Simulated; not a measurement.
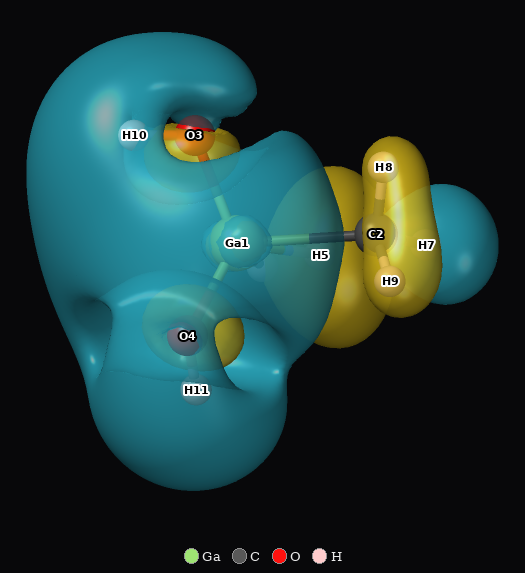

*CH$_{7}$GaO$_{2}$. One frontier orbital at ±0.05 Å⁻³ᐟ² (yellow and cyan are the two phases), seen at an oblique angle.*

A transition-state structure; geometry: PBE0-D4/def2-TZVP.

All numbers below come from RKS PBE0-D4/def2-TZVPP.

```xyz
11

Ga   -0.4235   -0.5482    0.1028
C     0.6843    1.2637   -0.1731
O    -2.1193   -0.1874   -0.3138
O    -0.0101   -1.5139    1.5503
H     0.7514   -0.0160   -0.9527
H     0.5559   -1.0392   -1.2997
H     1.4669    1.5052   -0.9024
H    -0.1338    1.9676   -0.3370
H     1.1268    1.3913    0.8172
H    -2.7268   -0.8487    0.0239
H     0.8284   -1.9742    1.4844
```

Which orbital is it: HOMO or LUMO?

Answer. The LUMO, at −0.45 eV. By Hirshfeld shares it lies mainly on Ga1 (about 40 %), O4 (about 10 %), O3 (about 10 %), H5 (about 10 %), H11 (about 5 %) and H10 (about 5 %).

The PBE0-D4/def2-TZVPP run behind this (11 atoms in its input) took 2.6 s of wall time on 8 threads of Arm Neoverse N1. The host was shared, so the time is rough. The program was a development build.
